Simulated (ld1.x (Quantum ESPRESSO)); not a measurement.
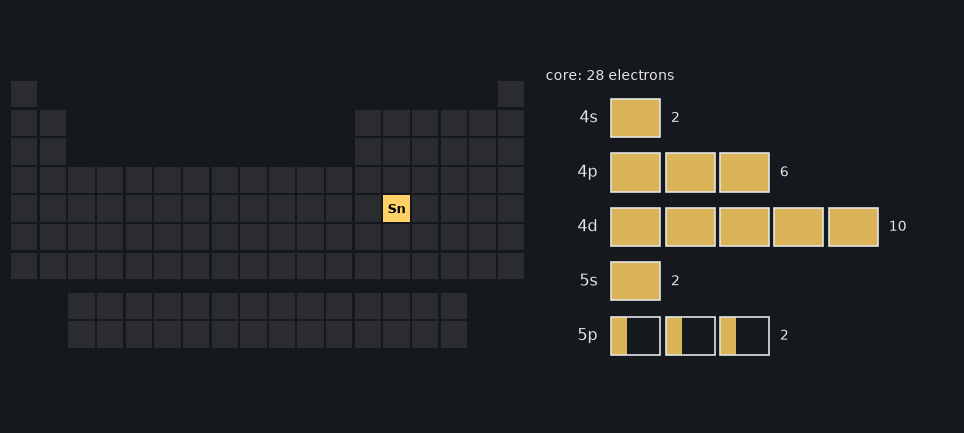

Fig. 1: Left, the place of tin in the periodic table; right, the valence shells of the reference configuration: a box for each of the 2l + 1 orbitals, shaded by the share of the shell that is filled, with the electron count at the right.

Sn: pseudopotential generation (part 1 of 2)

- system: tin (Sn, Z = 50), core [Ar] 3d10, reference valence 4s2 4p6 4d10 5s2 5p2, valence charge 22.
- method: TM semilocal potential, PBE, scalar-relativistic, made with ld1.x (Quantum ESPRESSO) 7.5

### The input
```
 &input
   title='Sn', zed=50., rel=1, dft='PBE', iswitch=3,
   config='[Kr] 4d10 4f-2 5s2 5p2',
   nld=4, rlderiv=1.40, eminld=-12.0, emaxld=5.0, deld=0.04
 /
 &inputp
   pseudotype=1, tm=.true., lloc=3,
   nlcc=.true., new_core_ps=.true., rcore=0.80,
   file_pseudopw='Sn.pp', file_wfcaegen='ae.wfc', file_wfcncgen='nc.wfc'
 /
4
4S  1  0   2.00   0.00  1.10  1.10  0.0
4P  2  1   6.00   0.00  0.80  0.80  0.0
4D  3  2  10.00   0.00  1.30  1.30  0.0
4F  4  3  -2.00   0.35  1.20  1.20  0.0
 &test
   configts(1)='4s2 4p6 4d10 5s2 5p2'
 /
```

### Input of the test run
```
 &input
   title='Sn', zed=50., rel=1, dft='PBE', iswitch=2,
   config='[Kr] 4d10 4f-2 5s2 5p2'
 /
 &test
   file_pseudo='Sn.pp', nconf=8,
   configts(1)='4s2 4p6 4d10 5s2 5p2',
   configts(2)='4s2 4p6 4d10 5s2 5p1',
   configts(3)='4s2 4p6 4d10 5s2 5p0',
   configts(4)='4s2 4p6 4d10 5s1 5p0',
   configts(5)='4s2 4p6 4d10 5s0 5p4',
   configts(6)='4s1 4p6 4d10 5s2 5p2',
   configts(7)='4s2 4p6 4d10 5s2 5p1.5',
   configts(8)='4s2 4p6 4d10 5s2 5p2.3'
 /
```

Launched with:
```bash
ld1.x < Sn.in > Sn.out
```

### Output
```
     Program LD1 v.7.5
     --------------------------- All-electron run ----------------------------

     Sn
     scalar relativistic calculation

     atomic number is 50.00
     dft =PBE   lsd =0 sic =0 latt =0  beta=0.20 tr2=1.0E-14
     Exchange-correlation= PBE
                           (   1   4   3   4   0   0   0)
     mesh =1243 r(mesh) = 100.78374 a.u. xmin = -7.00 dx = 0.01250
     1 Ry =  13.60569312 eV, c = 137.03599908

     n l     nl                  e(Ry)          e(Ha)          e(eV)
     1 0     1S 1( 2.00)     -2132.5094     -1066.2547    -29014.2686
     2 0     2S 1( 2.00)      -321.9321      -160.9660     -4380.1088
     2 1     2P 1( 6.00)      -288.9932      -144.4966     -3931.9523
     3 0     3S 1( 2.00)       -62.1247       -31.0624      -845.2497
     3 1     3P 1( 6.00)       -51.3616       -25.6808      -698.8107
     4 0     4S 1( 2.00)        -9.8437        -4.9218      -133.9301
     4 1     4P 1( 6.00)        -6.5928        -3.2964       -89.7001
     3 2     3D 1(10.00)       -34.7961       -17.3980      -473.4246
     4 2     4D 1(10.00)        -1.8991        -0.9496       -25.8391
     5 0     5S 1( 2.00)        -0.7753        -0.3877       -10.5488
     5 1     5P 1( 2.00)        -0.2715        -0.1358        -3.6941

     final scf error:  8.2E-15 reached in  31 iterations

     Etot =  -12354.410875 Ry,   -6177.205437 Ha, -168090.323077 eV

     Ekin =   12899.149735 Ry,    6449.574868 Ha,  175501.872843 eV
     Encl =  -29875.374000 Ry,  -14937.687000 Ha, -406475.170578 eV
     Eh   =    4951.344976 Ry,    2475.672488 Ha,   67366.480290 eV
     Exc  =    -329.531586 Ry,    -164.765793 Ha,   -4483.505633 eV

     normalization and overlap integrals

     s(1S/1S) =  1.000000  <r> =   0.0291  <r2> =    0.0011  r(max) =   0.0188
     s(2S/2S) =  1.000000  <r> =   0.1255  <r2> =    0.0186  r(max) =   0.1054
     s(2P/2P) =  1.000000  <r> =   0.1096  <r2> =    0.0147  r(max) =   0.0853
     s(3S/3S) =  1.000000  <r> =   0.3393  <r2> =    0.1317  r(max) =   0.3090
     s(3P/3P) =  1.000000  <r> =   0.3377  <r2> =    0.1323  r(max) =   0.3013
     s(4S/4S) =  1.000000  <r> =   0.8186  <r2> =    0.7582  r(max) =   0.7412
     s(4P/4P) =  1.000000  <r> =   0.8859  <r2> =    0.8969  r(max) =   0.7890
     s(3D/3D) =  1.000000  <r> =   0.3146  <r2> =    0.1175  r(max) =   0.2498
     s(4D/4D) =  1.000000  <r> =   1.0991  <r2> =    1.4383  r(max) =   0.8829
     s(5S/5S) =  1.000000  <r> =   2.3966  <r2> =    6.5684  r(max) =   2.0147
     s(5P/5P) =  1.000000  <r> =   3.2510  <r2> =   12.4120  r(max) =   2.5548

     ------------------------ End of All-electron run ------------------------

     --------------------- Generating NC pseudopotential ---------------------

      Generating local pot.: lloc=3, matching radius rcloc =   1.2000

      Computing core charge for nlcc:

       r > 0.81 : true rho core
      Core charge pseudized with two Bessel functions
      Integrated core pseudo-charge :   7.93

      Wfc   4S  rcut= 1.092  Using Troullier-Martins method

      Wfc   4P  rcut= 0.809  Using Troullier-Martins method

      Wfc   4D  rcut= 1.301  Using Troullier-Martins method

     ------------------- End of pseudopotential generation -------------------

     --------------------------- All-electron run ----------------------------

     Sn
     scalar relativistic calculation

     atomic number is 50.00
     dft =PBE   lsd =0 sic =0 latt =0  beta=0.20 tr2=1.0E-14
     Exchange-correlation= PBE
                           (   1   4   3   4   0   0   0)
     mesh =1243 r(mesh) = 100.78374 a.u. xmin = -7.00 dx = 0.01250
     1 Ry =  13.60569312 eV, c = 137.03599908

     n l     nl                  e(Ry)          e(Ha)          e(eV)
     1 0     1S 1( 2.00)     -2132.5094     -1066.2547    -29014.2686
     2 0     2S 1( 2.00)      -321.9321      -160.9660     -4380.1088
     2 1     2P 1( 6.00)      -288.9932      -144.4966     -3931.9523
     3 0     3S 1( 2.00)       -62.1247       -31.0624      -845.2497
     3 1     3P 1( 6.00)       -51.3616       -25.6808      -698.8107
     4 0     4S 1( 2.00)        -9.8437        -4.9218      -133.9301
     4 1     4P 1( 6.00)        -6.5928        -3.2964       -89.7001
     3 2     3D 1(10.00)       -34.7961       -17.3980      -473.4246
     4 2     4D 1(10.00)        -1.8991        -0.9496       -25.8391
     5 0     5S 1( 2.00)        -0.7753        -0.3877       -10.5488
     5 1     5P 1( 2.00)        -0.2715        -0.1358        -3.6941

     final scf error:  8.2E-15 reached in  31 iterations

     Etot =  -12354.410875 Ry,   -6177.205437 Ha, -168090.323077 eV

     Ekin =   12899.149735 Ry,    6449.574868 Ha,  175501.872843 eV
     Encl =  -29875.374000 Ry,  -14937.687000 Ha, -406475.170578 eV
     Eh   =    4951.344976 Ry,    2475.672488 Ha,   67366.480290 eV
     Exc  =    -329.531586 Ry,    -164.765793 Ha,   -4483.505633 eV

     normalization and overlap integrals

     s(1S/1S) =  1.000000  <r> =   0.0291  <r2> =    0.0011  r(max) =   0.0188
     s(2S/2S) =  1.000000  <r> =   0.1255  <r2> =    0.0186  r(max) =   0.1054
     s(2P/2P) =  1.000000  <r> =   0.1096  <r2> =    0.0147  r(max) =   0.0853
     s(3S/3S) =  1.000000  <r> =   0.3393  <r2> =    0.1317  r(max) =   0.3090
     s(3P/3P) =  1.000000  <r> =   0.3377  <r2> =    0.1323  r(max) =   0.3013
     s(4S/4S) =  1.000000  <r> =   0.8186  <r2> =    0.7582  r(max) =   0.7412
     s(4P/4P) =  1.000000  <r> =   0.8859  <r2> =    0.8969  r(max) =   0.7890
     s(3D/3D) =  1.000000  <r> =   0.3146  <r2> =    0.1175  r(max) =   0.2498
     s(4D/4D) =  1.000000  <r> =   1.0991  <r2> =    1.4383  r(max) =   0.8829
     s(5S/5S) =  1.000000  <r> =   2.3966  <r2> =    6.5684  r(max) =   2.0147
     s(5P/5P) =  1.000000  <r> =   3.2510  <r2> =   12.4120  r(max) =   2.5548

     ------------------------ End of All-electron run ------------------------

     Computing logarithmic derivative in   1.39340
     Computing logarithmic derivative in   1.39340
     Computing the partial wave expansion
     R is outside the sphere for l=    0 j= 0.00
     R is outside the sphere for l=    1 j= 0.00
     R is outside the sphere for l=    2 j= 0.00
       no projector for channel:   3

     ---------------------- Testing the pseudopotential ----------------------

     Sn
     scalar relativistic calculation

     atomic number is 50.00   valence charge is 22.00
     dft =PBE   lsd =0 sic =0 latt =0  beta=0.20 tr2=1.0E-14
     mesh =1243 r(mesh) = 100.78374 xmin = -7.00 dx = 0.01250

     n l     nl             e AE (Ry)        e PS (Ry)    De AE-PS (Ry)
     1 0     4S   1( 2.00)       -9.84368       -9.84372        0.00004
     2 1     4P   1( 6.00)       -6.59284       -6.59300        0.00016
     3 2     4D   1(10.00)       -1.89914       -1.89916        0.00002
     2 0     5S   1( 2.00)       -0.77532       -0.83944        0.06411  !
     3 1     5P   1( 2.00)       -0.27151       -0.27494        0.00343

     eps = 5.2E-15  iter = 18

     Etot =  -12354.410875 Ry,   -6177.205437 Ha, -168090.323077 eV
     Etotps =  -442.678842 Ry,    -221.339421 Ha,   -6022.952477 eV

     Ekin =     160.769886 Ry,      80.384943 Ha,    2187.385729 eV
     Encl =    -997.149736 Ry,    -498.574868 Ha,  -13566.913302 eV
     Ehrt =     359.541717 Ry,     179.770858 Ha,    4891.814265 eV
     Ecxc =     -52.002676 Ry,     -26.001338 Ha,    -707.532447 eV
     (Ecc =     -12.115896 Ry,      -6.057948 Ha,    -164.845165 eV)
     Epseu=      86.161967 Ry,      43.080983 Ha,    1172.293278 eV

     ---------------------- End of pseudopotential test ----------------------
```

### Output of the test run (extracts)
```
     ---------------------- Testing the pseudopotential ----------------------

     Sn
     scalar relativistic calculation

     atomic number is 50.00   valence charge is 22.00
     dft =PBE   lsd =0 sic =0 latt =0  beta=0.20 tr2=1.0E-14
     mesh =1243 r(mesh) = 100.78374 xmin = -7.00 dx = 0.01250

     n l     nl             e AE (Ry)        e PS (Ry)    De AE-PS (Ry)
     1 0     4S   1( 2.00)       -9.84368       -9.84372        0.00004
     2 1     4P   1( 6.00)       -6.59284       -6.59300        0.00016
     3 2     4D   1(10.00)       -1.89914       -1.89916        0.00002
     2 0     5S   1( 2.00)       -0.77532       -0.83944        0.06411  !
     3 1     5P   1( 2.00)       -0.27151       -0.27494        0.00343

     eps = 6.0E-16  iter = 24

     Etot =  -12354.410875 Ry,   -6177.205437 Ha, -168090.323077 eV
     Etotps =  -442.678842 Ry,    -221.339421 Ha,   -6022.952471 eV

     Ekin =     157.149432 Ry,      78.574716 Ha,    2138.126951 eV
     Encl =    -997.149734 Ry,    -498.574867 Ha,  -13566.913284 eV
     Ehrt =     359.541717 Ry,     179.770859 Ha,    4891.814269 eV
     Ecxc =     -52.002676 Ry,     -26.001338 Ha,    -707.532447 eV
     (Ecc =     -12.115896 Ry,      -6.057948 Ha,    -164.845165 eV)
     Epseu=      89.782419 Ry,      44.891209 Ha,    1221.552040 eV

     ---------------------- End of pseudopotential test ----------------------

     ---------------------- Testing the pseudopotential ----------------------

     Sn
     scalar relativistic calculation

     atomic number is 50.00   valence charge is 22.00
     dft =PBE   lsd =0 sic =0 latt =0  beta=0.20 tr2=1.0E-14
     mesh =1243 r(mesh) = 100.78374 xmin = -7.00 dx = 0.01250

     n l     nl             e AE (Ry)        e PS (Ry)    De AE-PS (Ry)
     1 0     4S   1( 2.00)      -10.43088      -10.44533        0.01445  !
     2 1     4P   1( 6.00)       -7.18006       -7.19460        0.01453  !
     3 2     4D   1(10.00)       -2.48469       -2.49898        0.01429  !
     2 0     5S   1( 2.00)       -1.30909       -1.39776        0.08867  !
     3 1     5P   1( 1.00)       -0.75374       -0.78047        0.02674  !

     eps = 4.8E-15  iter = 20

     Etot =  -12353.905608 Ry,   -6176.952804 Ha, -168083.448573 eV
     Etotps =  -442.158974 Ry,    -221.079487 Ha,   -6015.879314 eV
     dEtot_ae =       0.505267 Ry
     dEtot_ps =       0.519867 Ry,   Delta E=      -0.014601 Ry

     Ekin =     156.413932 Ry,      78.206966 Ha,    2128.119955 eV
     Encl =    -983.987872 Ry,    -491.993936 Ha,  -13387.837019 eV
     Ehrt =     346.785889 Ry,     173.392944 Ha,    4718.262380 eV
     Ecxc =     -51.478058 Ry,     -25.739029 Ha,    -700.394662 eV
     (Ecc =     -12.115896 Ry,      -6.057948 Ha,    -164.845165 eV)
     Epseu=      90.107135 Ry,      45.053568 Ha,    1225.970033 eV

     ---------------------- End of pseudopotential test ----------------------

     ---------------------- Testing the pseudopotential ----------------------

     Sn
     scalar relativistic calculation

     atomic number is 50.00   valence charge is 22.00
     dft =PBE   lsd =0 sic =0 latt =0  beta=0.20 tr2=1.0E-14
     mesh =1243 r(mesh) = 100.78374 xmin = -7.00 dx = 0.01250

     n l     nl             e AE (Ry)        e PS (Ry)    De AE-PS (Ry)
     1 0     4S   1( 2.00)      -11.12662      -11.15452        0.02790  !
     2 1     4P   1( 6.00)       -7.87557       -7.90338        0.02782  !
     3 2     4D   1(10.00)       -3.17575       -3.20358        0.02783  !
     2 0     5S   1( 2.00)       -1.91763       -2.03790        0.12026  !
     3 1     5P   1( 0.00)       -1.30765       -1.36404        0.05639  !

     eps = 7.1E-15  iter = 19

     Etot =  -12352.880119 Ry,   -6176.440059 Ha, -168069.496084 eV
     Etotps =  -441.092128 Ry,    -220.546064 Ha,   -6001.364133 eV
     dEtot_ae =       1.530756 Ry
     dEtot_ps =       1.586714 Ry,   Delta E=      -0.055958 Ry

     Ekin =     155.154974 Ry,      77.577487 Ha,    2110.990961 eV
     Encl =    -968.415112 Ry,    -484.207556 Ha,  -13175.958831 eV
     Ehrt =     332.417484 Ry,     166.208742 Ha,    4522.770273 eV
     Ecxc =     -50.847620 Ry,     -25.423810 Ha,    -691.817113 eV
     (Ecc =     -12.115896 Ry,      -6.057948 Ha,    -164.845165 eV)
     Epseu=      90.598146 Ry,      45.299073 Ha,    1232.650578 eV

     ---------------------- End of pseudopotential test ----------------------
```

(Continued in part 2.) Outcome of the run: generated; the pseudo-atom misses its reference levels by up to 0.87 eV (5s, which has no pseudo-wave of its own).

Time and hardware: the calculation behind this took 1.6 s on one thread (processor not recorded).
